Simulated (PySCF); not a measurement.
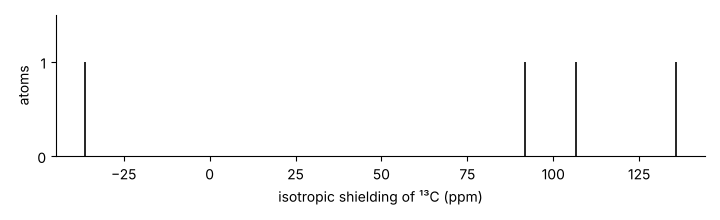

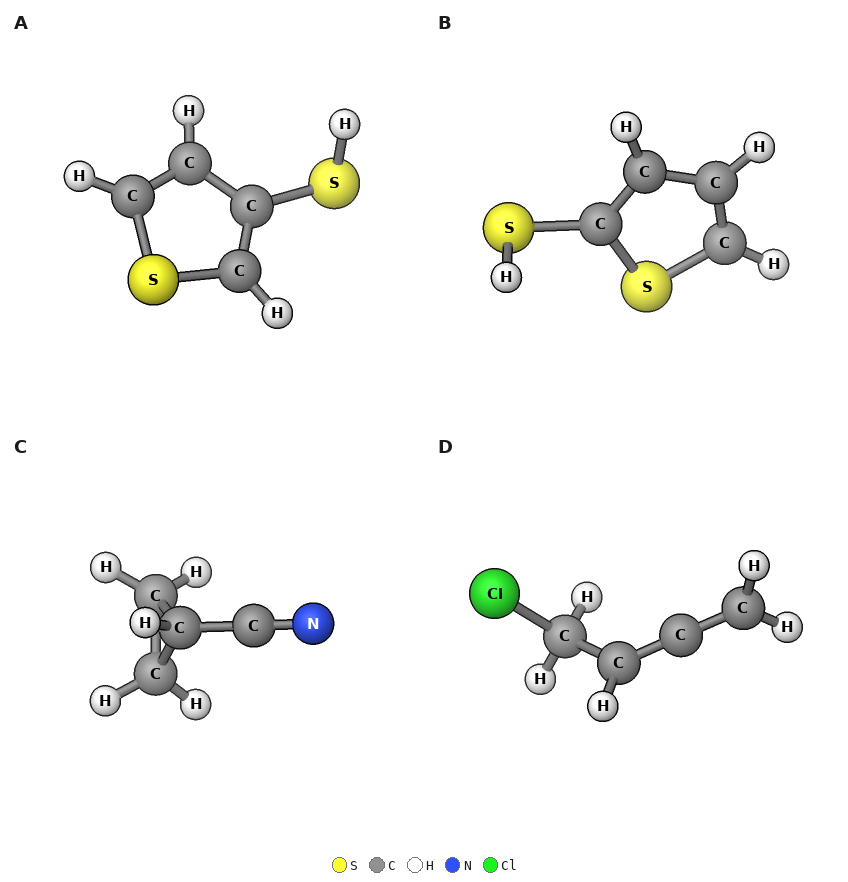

The sticks are computed shieldings of one of the molecules, for one fixed geometry (GFN2-xTB) with near-equal lines merged to their mean. Low shielding means a high chemical shift. Method: GIAO PBE0/pcSseg-1 NMR shielding, non-relativistic, gas phase (PySCF 2.14.0).

**Match the spectrum to a structure.**

D, `C=C=CCCl`. Its 4 C atoms give lines at −36.2, 91.8, 106.5, 135.6 ppm.

Cost: 4 timed runs behind this (PBE0/pcSseg-1 NMR shielding; inputs of 10 atoms) took 6.5 to 18 s of wall time each, on one thread of Intel Xeon at 2.3 GHz (where recorded). Some hosts were shared, so the times are rough.
